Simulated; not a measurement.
# The potential across NaFeAs, cleavage plane

NaFeAs, cleavage plane between vacuum on both sides (PBE with spin–orbit coupling, 10 × 10 k-points in the plane). The curve is the electrostatic potential energy of an electron, averaged over planes parallel to the surface; zero is the Fermi level.

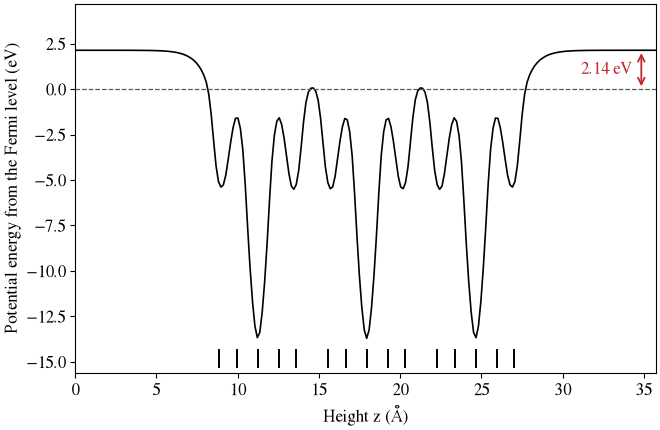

Away from the layers the potential is flat, and its height above the Fermi level is the work function: 2.14 eV on both faces. The ticks at the foot mark the 15 atomic layers, 18.2 Å from the first to the last. Near the atoms the curve depends on how their cores are smoothed; only its flat parts count here. Whether such a sheet can be made isn't tested here.

Unless a measurement is named, the values are calculated.

Measured cost: 17 min on 4 threads of Intel Xeon at 2.70GHz, shared host (SCF, PBE, spin-orbit, NaFeAs, 18 atoms, k-mesh 10×10×1, cutoff 420 eV).
